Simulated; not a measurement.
# AlAs wire along [110], 42 atoms a period, H-terminated: bands under strain

What gap, if any, does the AlAs wire along [110], 42 atoms a period, H-terminated have, and how does it change under strain?

Calculated with an electronic-structure code; DFT PBE, plane waves, PAW; relaxation of a wire's period; PAW set soft_1, in the first sound run; inputs show where later runs differ.

**1. The starting structure**

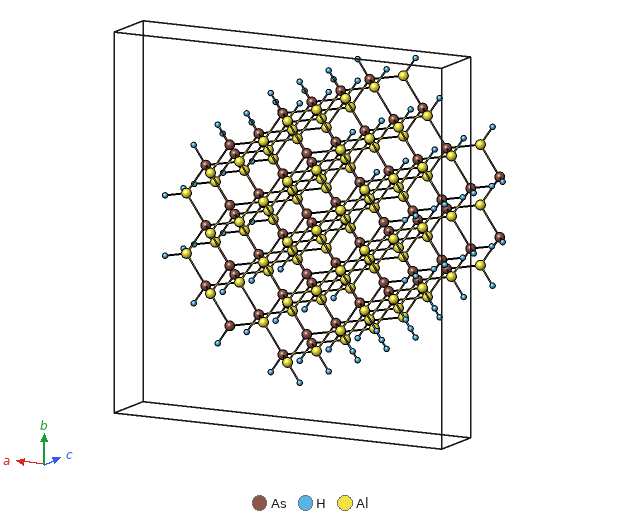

Start, viewed at a slant to the c axis; arsenic brown, hydrogen blue, aluminium yellow. 1×1×4 cells are drawn. Some periodic images of atoms are drawn too.

The cell holds 62 atoms: 21 As, 20 H and 21 Al. Its edges and angles: a = 24.359 Å, b = 25.571 Å, c = 4.052 Å, α = 90.0°, β = 90.0°, γ = 90.0°. Vacuum lies along a and b. The structure's axis is c.

**2. Relaxing the period**

Band widths follow the bond lengths, so the wire is relaxed first. The atoms and the third cell vector are free; the box across stays fixed as vacuum. A Fermi-Dirac smearing is set since the result may be a metal. The pressure printed is a third of the stress's trace over the whole box, vacuum included; only the stress along the axis is relaxed.

Input file input.yaml:

```yaml
crystal:
  lattice:
    - [24.359, 0.0, 0.0]
    - [0.0, 25.571, 0.0]
    - [0.0, 0.0, 4.0517218562]
  atoms:
    - { symbol: As, position: [0.176316471, 0.420768934, 0.0] }
    - { symbol: H, position: [0.197912599, 0.291413001, 0.0] }
    - { symbol: Al, position: [0.235124304, 0.341543995, 0.0] }
    - { symbol: Al, position: [0.235124304, 0.499993874, 0.0] }
    - { symbol: As, position: [0.411547802, 0.262319055, 0.0] }
    - { symbol: As, position: [0.411547802, 0.420768934, 0.0] }
    - { symbol: H, position: [0.43314393, 0.132963122, 0.0] }
    - { symbol: Al, position: [0.470355635, 0.341543995, 0.0] }
    - { symbol: Al, position: [0.470355635, 0.183094116, 0.0] }
    - { symbol: Al, position: [0.470355635, 0.499993874, 0.0] }
    - { symbol: As, position: [0.646779134, 0.262319055, 0.0] }
    - { symbol: As, position: [0.646779134, 0.420768934, 0.0] }
    - { symbol: H, position: [0.683516804, 0.212826673, 0.0] }
    - { symbol: Al, position: [0.705586967, 0.341543995, 0.0] }
    - { symbol: Al, position: [0.705586967, 0.499993874, 0.0] }
    - { symbol: H, position: [0.860414337, 0.420768934, 0.183616083] }
    - { symbol: H, position: [0.860414337, 0.579218813, 0.183616083] }
    - { symbol: H, position: [0.1395788, 0.420768934, 0.312353549] }
    - { symbol: H, position: [0.1395788, 0.579218813, 0.312353549] }
    - { symbol: As, position: [0.293932137, 0.341543995, 0.5] }
    - { symbol: As, position: [0.293932137, 0.658443753, 0.5] }
    - { symbol: As, position: [0.293932137, 0.499993874, 0.5] }
    - { symbol: H, position: [0.315528264, 0.212188062, 0.5] }
    - { symbol: H, position: [0.315528264, 0.787799686, 0.5] }
    - { symbol: Al, position: [0.35273997, 0.262319055, 0.5] }
    - { symbol: Al, position: [0.35273997, 0.420768934, 0.5] }
    - { symbol: Al, position: [0.35273997, 0.579218813, 0.5] }
    - { symbol: Al, position: [0.35273997, 0.737668692, 0.5] }
    - { symbol: As, position: [0.529163468, 0.341543995, 0.5] }
    - { symbol: As, position: [0.529163468, 0.183094116, 0.5] }
    - { symbol: As, position: [0.529163468, 0.658443753, 0.5] }
    - { symbol: As, position: [0.529163468, 0.499993874, 0.5] }
    - { symbol: As, position: [0.529163468, 0.816893632, 0.5] }
    - { symbol: H, position: [0.565901139, 0.133601734, 0.5] }
    - { symbol: H, position: [0.565901139, 0.866386014, 0.5] }
    - { symbol: Al, position: [0.587971301, 0.262319055, 0.5] }
    - { symbol: Al, position: [0.587971301, 0.420768934, 0.5] }
    - { symbol: Al, position: [0.587971301, 0.579218813, 0.5] }
    - { symbol: Al, position: [0.587971301, 0.737668692, 0.5] }
    - { symbol: As, position: [0.764394799, 0.341543995, 0.5] }
    - { symbol: As, position: [0.764394799, 0.658443753, 0.5] }
    - { symbol: As, position: [0.764394799, 0.499993874, 0.5] }
    - { symbol: H, position: [0.80113247, 0.292051613, 0.5] }
    - { symbol: H, position: [0.80113247, 0.707936135, 0.5] }
    - { symbol: Al, position: [0.823202632, 0.420768934, 0.5] }
    - { symbol: Al, position: [0.823202632, 0.579218813, 0.5] }
    - { symbol: H, position: [0.1395788, 0.420768934, 0.687646451] }
    - { symbol: H, position: [0.1395788, 0.579218813, 0.687646451] }
    - { symbol: H, position: [0.860414337, 0.420768934, 0.816383917] }
    - { symbol: H, position: [0.860414337, 0.579218813, 0.816383917] }
    - { symbol: As, position: [0.176316471, 0.579218813, 0.0] }
    - { symbol: H, position: [0.197912599, 0.708574746, 0.0] }
    - { symbol: Al, position: [0.235124304, 0.658443753, 0.0] }
    - { symbol: As, position: [0.411547802, 0.579218813, 0.0] }
    - { symbol: As, position: [0.411547802, 0.737668692, 0.0] }
    - { symbol: H, position: [0.43314393, 0.867024625, 0.0] }
    - { symbol: Al, position: [0.470355635, 0.658443753, 0.0] }
    - { symbol: Al, position: [0.470355635, 0.816893632, 0.0] }
    - { symbol: As, position: [0.646779134, 0.579218813, 0.0] }
    - { symbol: As, position: [0.646779134, 0.737668692, 0.0] }
    - { symbol: H, position: [0.683516804, 0.787161074, 0.0] }
    - { symbol: Al, position: [0.705586967, 0.658443753, 0.0] }
kpoints:
  mp_grid: { grid: [1, 1, 20] }
scf:
  occupations: { method: fermi_dirac, width: 0.05 }
hamiltonian:
  xc: pbe
  pseudopotentials: { kind: paw, paw: { folder: soft_1 } }
relax:
  cell: { fix: [a, b, alpha, beta, gamma] }
  max_steps: 45
  f_tol: 0.03
```

Run with:

```bash
> dft run input.yaml --threads 16 --pin off --max-ram 61440MiB --backend cuda --events-out ev --progress --plain --runs-dir out --max-vram 78GiB
```

Numbers of over 12 decimals in the logs are rounded to 6 here.

Output:

```text
Engine: dft, aarch64-unknown-linux-gnu
Pseudopotentials: kind: paw
Pseudopotential: As, paw, valence charge 15, recommended cutoff 420 eV (normal), soft_1/As.paw
Pseudopotential: H, paw, valence charge 1, recommended cutoff 420 eV (normal), soft_1/H.paw
Pseudopotential: Al, paw, valence charge 3, recommended cutoff 420 eV (normal), soft_1/Al.paw
Functional definition: PBE
  parameter kappa = 0.804
  parameter beta = 0.066725
  exchange = pbe_x(kappa = kappa, mu = beta*pi^2/3)
  correlation = pbe_c(beta = beta)
[...]
Crystal: 62 atoms, lattice volume = 2523.753 Å³
Basis set: ecut = 420 eV, 49305 PW (Γ), exchange–correlation on 360×360×60 points (8 copies of the dense FFT grid, shifted against one another)
Bands: 261, of which v1, the nominal top of the filled ones, is band 199 counted from 1 (198 counted from 0)
Symmetry: 4 space group operations
Space group: Pmm2 (ITA 25), of the structure as read, at distance tolerance 1.4e-4 Å
k-points: 11 of 20
Non-local potential: As, projectors of the file, l = 0: 2, l = 1: 2, l = 2: 3, l = 3: 1
Non-local potential: H, projectors of the file, l = 0: 2, l = 1: 1
Non-local potential: Al, projectors of the file, l = 0: 2, l = 1: 2, l = 2: 1
PAW form: soft (Blöchl's): semilocal exchange-correlation on the pseudo side does not see the compensation charge
PAW one-centre angular grid: As, 590 points (default); XC on 64 Gauss nodes
PAW one-centre angular grid: H, 110 points (default); XC on 64 Gauss nodes
PAW one-centre angular grid: Al, 110 points (default); XC on 64 Gauss nodes
Initial density: superposition of atomic densities (neutral atoms: chi_scale 0, normalization atom)
Initial wavefunctions: pseudopotential atomic-orbital guess
[...]
Functional: x = pbe(κ = 0.804, μ = 0.219515), c = pbe(β = 0.066725)
SCF iter   1: F=—  HF=-113605.624564 eV  |F-HF|=—  |Δ(HF+E_count)|=         —  Δρ=3.53e-2  dr2=4.02e1  ethr=3.10e-3  ⟨swp⟩=6.9  Hψ=12496  notcnv=0  defer=39
preconditioner: auto → Resta (q_TF=auto, 2.005 Å⁻¹)  ε∞=2.2  [insulator: Δε(μ)=2.360 eV  Ē_g=9.119 eV  σ=0.050 eV  W_gap=1.00  n_scr=364 (ndim 8)  ℏωp=10.1 eV  f_vac=0.493  D(μ)=0.00/eV (n_scr^D=0)  ε∞_Penn≈2.2  vacuum switching on, ρ_ref=6.0e-3 e/Å³]
SCF iter   2: F=—  HF=-113595.724122 eV  |F-HF|=—  |Δ(HF+E_count)|=    9.90e0  Δρ=1.56e-2  dr2=9.20e0  ethr=3.10e-3  ⟨swp⟩=3.0  Hψ=4201  notcnv=0  defer=613
preconditioner: auto → LDOS  [metal: Δε(μ)=0.061 eV  Ē_g=8.816 eV  σ=0.050 eV  W_gap=0.29  n_scr=364 (ndim 8)  ℏωp=10.1 eV  f_vac=0.501  D(μ)=5.30/eV (n_scr^D=20)  β→1.0]
SCF iter   3: F=—  HF=-113594.472149 eV  |F-HF|=—  |Δ(HF+E_count)|=    1.25e0  Δρ=4.73e-3  dr2=3.91e0  ethr=2.31e-3  ⟨swp⟩=3.5  Hψ=4473  notcnv=0  defer=491
[...]
SCF iter  16: F=-113593.809764 eV  HF=-113593.809764 eV  |F-HF|=8.98e-9  |Δ(HF+E_count)|=   1.12e-7  Δρ=7.02e-7  dr2=4.13e-8  ethr=2.51e-11  ⟨swp⟩=4.0  Hψ=8035  notcnv=0
SCF 1 converged in 16 iterations: F = -113593.809764 eV  dr2 = 4.13e-8
  greatest PAW one-centre occupation: 0.999 electrons in one spin orbital (limit 2), on the As atom at site 50 (counted from 0), in its partial waves of l = 2
relax step   1: F+E_penalty+E_count = -113593.80976377 eV  Δ(F+E_penalty+E_count) = +0.000e0 eV  max|allowed force component| = 7.181e-1 eV/Å  Δτ_max = 0.0000 Å  P = +0.343 GPa  Ω = 2523.753 Å³  fix = [a, b, alpha, beta, gamma]  reactions: a +0.102, b +0.105 GPa  (16 SCF iters, dr2 threshold 1.00e-7 eV, accepted)
[...]
Crystal: 62 atoms, lattice volume = 2577.316 Å³
Basis set: ecut = 420 eV, 50221 PW (Γ), exchange–correlation on 360×360×60 points (8 copies of the dense FFT grid, shifted against one another)
[...]
iter 1 solved again at ethr=3.34e-4 eV; its pass at ethr=3.10e-3 eV (dr2=1.33e0 eV) is discarded
[...]
SCF iter   9: F=-113594.934647 eV  HF=-113594.934645 eV  |F-HF|=2.48e-6  |Δ(HF+E_count)|=   5.64e-6  Δρ=7.42e-6  dr2=1.25e-6  ethr=1.56e-9  ⟨swp⟩=4.1  Hψ=7938  notcnv=0
SCF 2 converged in 9 iterations: F = -113594.934647 eV  dr2 = 1.25e-6
  greatest PAW one-centre occupation: 0.999 electrons in one spin orbital (limit 2), on the As atom at site 0 (counted from 0), in its partial waves of l = 2
relax step   2: F+E_penalty+E_count = -113594.93464724 eV  Δ(F+E_penalty+E_count) = -1.125e0 eV  max|allowed force component| = 4.692e-1 eV/Å  Δτ_max = 0.1999 Å  P = -0.098 GPa  Ω = 2577.316 Å³  energy of the carried Pulay correction = -6.563e-3 eV  fix = [a, b, alpha, beta, gamma]  reactions: a -0.220, b +0.089 GPa  (9 SCF iters, dr2 threshold 6.20e-6 eV, accepted)
[...]
relax step   3: F+E_penalty+E_count = -113595.05009461 eV  Δ(F+E_penalty+E_count) = -1.154e-1 eV  max|allowed force component| = 2.172e-1 eV/Å  Δτ_max = 0.1185 Å  P = -0.043 GPa  Ω = 2581.405 Å³  energy of the carried Pulay correction = -7.059e-3 eV  fix = [a, b, alpha, beta, gamma]  reactions: a -0.070, b +0.005 GPa  (8 SCF iters, dr2 threshold 6.20e-6 eV, accepted)
[...]
relax step   4: F+E_penalty+E_count = -113595.06380613 eV  Δ(F+E_penalty+E_count) = -1.371e-2 eV  max|allowed force component| = 3.083e-2 eV/Å  Δτ_max = 0.0570 Å  P = -0.011 GPa  Ω = 2580.676 Å³  energy of the carried Pulay correction = -6.971e-3 eV  fix = [a, b, alpha, beta, gamma]  reactions: a -0.016, b -0.006 GPa  (6 SCF iters, dr2 threshold 2.95e-6 eV, accepted)
[...]
relax step   5: F+E_penalty+E_count = -113595.06699315 eV  Δ(F+E_penalty+E_count) = -3.187e-3 eV  max|allowed force component| = 2.296e-2 eV/Å  Δτ_max = 0.0334 Å  P = -0.001 GPa  Ω = 2578.808 Å³  energy of the carried Pulay correction = -6.744e-3 eV  fix = [a, b, alpha, beta, gamma]  reactions: a -0.027, b +0.011 GPa  (8 SCF iters, dr2 threshold 5.94e-8 eV, accepted)
[...]
relax step   6: F+E_penalty+E_count = -113595.07501912 eV  Δ(F+E_penalty+E_count) = -8.026e-3 eV  max|allowed force component| = 2.309e-2 eV/Å  Δτ_max = 0.0000 Å  P = +0.003 GPa  Ω = 2578.808 Å³  fix = [a, b, alpha, beta, gamma]  reactions: a -0.025, b +0.012 GPa  stress off target by 2.06e-2 GPa on what of the cell is left free  SCF on the basis re-selected at this cell (its energy is not comparable with the rows above)  (7 SCF iters)
[...]
atoms:
    - { symbol: As, position: [0.186820, 0.417773, 0] }
    - { symbol: H, position: [0.195150, 0.284978, 0] }
    - { symbol: Al, position: [0.239274, 0.330674, 0] }
    - { symbol: Al, position: [0.242021, 0.5, 0] }
    - { symbol: As, position: [0.410763, 0.261610, 0] }
    - { symbol: As, position: [0.411527, 0.420206, 0] }
    - { symbol: H, position: [0.430943, 0.126744, 0] }
    - { symbol: Al, position: [0.469623, 0.339780, 0] }
    - { symbol: Al, position: [0.465198, 0.179658, 0] }
    - { symbol: Al, position: [0.470371, 0.5, 0] }
    - { symbol: As, position: [0.641832, 0.267686, 0] }
    - { symbol: As, position: [0.645192, 0.422424, 0] }
    - { symbol: H, position: [0.676898, 0.218365, 0] }
    - { symbol: Al, position: [0.705520, 0.344744, 0] }
    - { symbol: Al, position: [0.708893, 0.5, 0] }
    - { symbol: H, position: [0.865655, 0.420302, 0.184112] }
    - { symbol: H, position: [0.865655, 0.579698, 0.184112] }
    - { symbol: H, position: [0.145292, 0.422271, 0.271788] }
    - { symbol: H, position: [0.145292, 0.577729, 0.271788] }
    - { symbol: As, position: [0.295171, 0.339838, 0.5] }
    - { symbol: As, position: [0.295171, 0.660162, 0.5] }
    - { symbol: As, position: [0.297575, 0.5, 0.5] }
    - { symbol: H, position: [0.313634, 0.208209, 0.5] }
    - { symbol: H, position: [0.313634, 0.791791, 0.5] }
    - { symbol: Al, position: [0.352799, 0.258074, 0.5] }
    - { symbol: Al, position: [0.354528, 0.418155, 0.5] }
    - { symbol: Al, position: [0.354528, 0.581845, 0.5] }
    - { symbol: Al, position: [0.352799, 0.741926, 0.5] }
    - { symbol: As, position: [0.527410, 0.342790, 0.5] }
    - { symbol: As, position: [0.523266, 0.186631, 0.5] }
    - { symbol: As, position: [0.527410, 0.657210, 0.5] }
    - { symbol: As, position: [0.527702, 0.5, 0.5] }
    - { symbol: As, position: [0.523266, 0.813369, 0.5] }
    - { symbol: H, position: [0.561539, 0.139526, 0.5] }
    - { symbol: H, position: [0.561539, 0.860474, 0.5] }
    - { symbol: Al, position: [0.584529, 0.263288, 0.5] }
    - { symbol: Al, position: [0.588116, 0.421407, 0.5] }
    - { symbol: Al, position: [0.588116, 0.578593, 0.5] }
    - { symbol: Al, position: [0.584529, 0.736712, 0.5] }
    - { symbol: As, position: [0.761698, 0.348744, 0.5] }
    - { symbol: As, position: [0.761698, 0.651256, 0.5] }
    - { symbol: As, position: [0.764569, 0.5, 0.5] }
    - { symbol: H, position: [0.792126, 0.296615, 0.5] }
    - { symbol: H, position: [0.792126, 0.703385, 0.5] }
    - { symbol: Al, position: [0.831055, 0.424549, 0.5] }
    - { symbol: Al, position: [0.831055, 0.575451, 0.5] }
    - { symbol: H, position: [0.145292, 0.422271, 0.728212] }
    - { symbol: H, position: [0.145292, 0.577729, 0.728212] }
    - { symbol: H, position: [0.865655, 0.420302, 0.815888] }
    - { symbol: H, position: [0.865655, 0.579698, 0.815888] }
    - { symbol: As, position: [0.186820, 0.582227, 0] }
    - { symbol: H, position: [0.195150, 0.715022, 0] }
    - { symbol: Al, position: [0.239274, 0.669326, 0] }
    - { symbol: As, position: [0.411527, 0.579794, 0] }
    - { symbol: As, position: [0.410763, 0.738390, 0] }
    - { symbol: H, position: [0.430943, 0.873256, 0] }
    - { symbol: Al, position: [0.469623, 0.660220, 0] }
    - { symbol: Al, position: [0.465198, 0.820342, 0] }
    - { symbol: As, position: [0.645192, 0.577576, 0] }
    - { symbol: As, position: [0.641832, 0.732314, 0] }
    - { symbol: H, position: [0.676898, 0.781635, 0] }
    - { symbol: Al, position: [0.705520, 0.655256, 0] }
```

Wall time 18 s (1 × NVIDIA GB200 with 16 threads of Arm Neoverse V2, shared host); peak memory 2 GiB.

Relaxation path:

| step | energy less that of the first step (eV) | largest force component (eV/Å) | pressure (GPa) | volume (Å³) |
| --- | --- | --- | --- | --- |
| 1 | 0.0000 | 0.7181 | 0.34 | 2523.75 |
| 2 | -1.1249 | 0.4692 | -0.10 | 2577.32 |
| 3 | -1.2403 | 0.2172 | -0.04 | 2581.41 |
| 4 | -1.2540 | 0.0308 | -0.01 | 2580.68 |
| 5 | -1.2572 | 0.0230 | 0.00 | 2578.81 |
| 6 | -1.2653 | 0.0231 | 0.00 | 2578.81 |

Forces are held to the 4 operations that the run works with; a distortion that breaks them can't arise in this run.

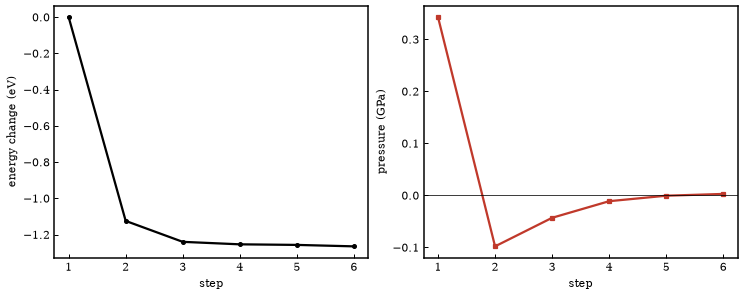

Energy and pressure along the relaxation.

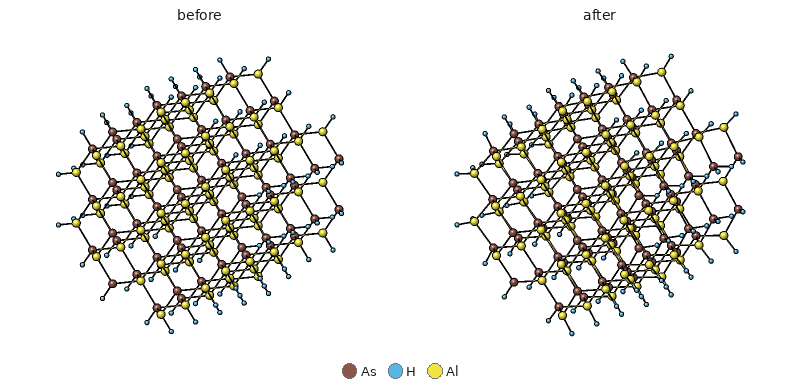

The structure before and after the relaxation, drawn at the same scale.

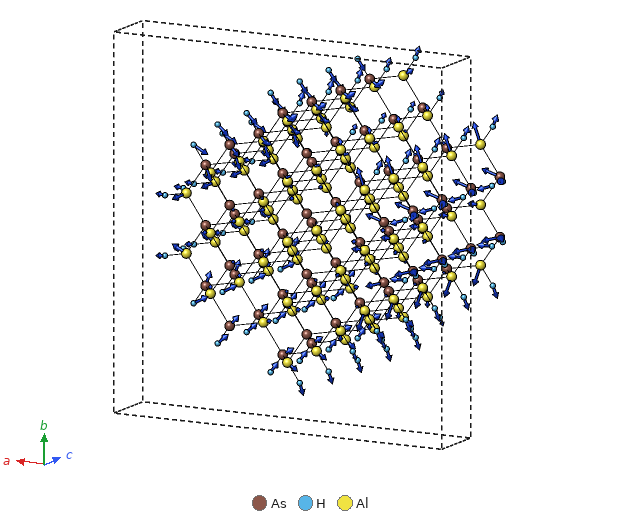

Displacements in the relaxation, exaggerated, measured against the changing cell; the longest in the cell stands for 0.30 Å. 1×1×4 cells are drawn. Some periodic images of atoms are drawn too.

| cell as run | before | after | change |
| --- | --- | --- | --- |
| c (Å) | 4.052 | 4.140 | +2.2 % |

The atoms that moved most (Å, along periodic axes as changes of fractional coordinates times the final cell, across vacuum about the mean position):

| atom | dx | dy | dz | length |
| --- | --- | --- | --- | --- |
| Al3 | 0.101 | -0.278 | 0.000 | 0.296 |
| Al53 | 0.101 | 0.278 | 0.000 | 0.296 |
| As51 | 0.256 | 0.077 | 0.000 | 0.267 |
| As1 | 0.256 | -0.077 | 0.000 | 0.267 |
| H44 | -0.219 | -0.117 | 0.000 | 0.248 |
| H43 | -0.219 | 0.117 | 0.000 | 0.248 |
| H47 | 0.139 | 0.038 | 0.168 | 0.221 |
| H18 | 0.139 | 0.038 | -0.168 | 0.221 |

Numbers from this step:

| Item | Value |
| --- | --- |
| energy at zero smearing | -113595.0725 eV |
| cell length along the wire | 4.140 Å |

The cell's length comes to 4.140 Å with spin left out.

(Continued in part 2 of 2.)

[Logs are printed without paths, hosts, clocks, repeated set-up lines and the standing remarks that a program may print on its own settings, such as how far it seeks lower states.]

[Hosts, paths, dates, database ids (printed as entryN), source tags and the programs' standing remarks are cut or masked in the printed files.]
